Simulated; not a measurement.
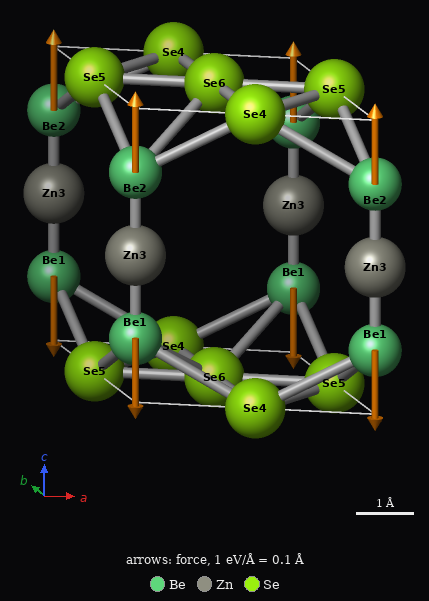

Starting geometry of a crystal of Be₂ZnSe₃ (a generated structure, set up in P6/mmm) (coarse preliminary run) with the computed forces as orange arrows. A ball-and-stick model of the cell of the calculation, seen slightly off an axis.

These are results of DFT PBE, scalar-relativistic, plane waves, PAW, not measurements.

Input
```yaml
crystal:
  lattice:
    - [4.29274897, 0.0, 0.0]
    - [-2.14637449, 3.71762966, 0.0]
    - [0.0, 0.0, 5.37875175]
  atoms:
    - { symbol: Be, position: [0.0, 0.0, 0.2171988] }
    - { symbol: Be, position: [0.0, 0.0, 0.7828012] }
    - { symbol: Zn, position: [0.0, 0.0, 0.5] }
    - { symbol: Se, position: [0.5, 0.0, 0.0] }
    - { symbol: Se, position: [0.0, 0.5, 0.0] }
    - { symbol: Se, position: [0.5, 0.5, 0.0] }
basis:
  ecutwfc: 420
kpoints:
  mp_grid: { grid: [6, 6, 4] }
hamiltonian:
  xc: pbe
scf:
  occupations: { method: gaussian, width: 0.1 }
  lower_state_search: "off"
output:
  forces: true
  stress: true
  eigenvalues: true
relax:
  adjacent_minimum: "off"
  f_tol: 0.04
  max_steps: 70
  cell: { stress_tol: 0.4 }
```

Launched with:
```bash
dft run input.yaml --threads 1 --pin off --max-ram 2560MiB --backend cpu --events-out ev --progress --plain --runs-dir out
```

What follows when this structure is relaxed?

Answer. It isn't relaxed: the largest force vector, on Be atoms, is 14.80 eV/Å. The atoms end up moving mostly along the starting forces (cosine between the two patterns 1.00). The largest moves relative to the cell, 0.39 Å, are those of Be1 and Be2. Be2 goes along +c. Se and Zn stay in place. The drawn cell changes as follows: a = b 4.293 → 5.452 Å (+27.0 %), c 5.379 → 6.666 Å (+23.9 %); the volume changes by +99.9 %. Some distances before and after: Be1–Zn3 1.521 → 2.274 Å, Se4–Se5 2.146 → 2.726 Å, Be1–Se4 2.444 → 2.925 Å. Near contacts open: Be1–Zn3 (1.52 → 2.27 Å), Be2–Zn3 (1.52 → 2.27 Å). The space group stays P6/mmm (No. 191). After 9 accepted moves (11 points after the start) the energy has fallen by 2973 meV per atom. The largest force component goes from 15 to 0.028 eV/Å. The pressure goes from 96.03 to 0.03 GPa. At 2 points the geometry stayed and the basis and grid were re-selected for the new cell (energy shift of 76.1 meV per atom at most each time). The run took 25 s on 1 thread of AMD EPYC 9R45 96-Core Processor (Zen 5), with other jobs on the host, peak memory 0.52 GiB.
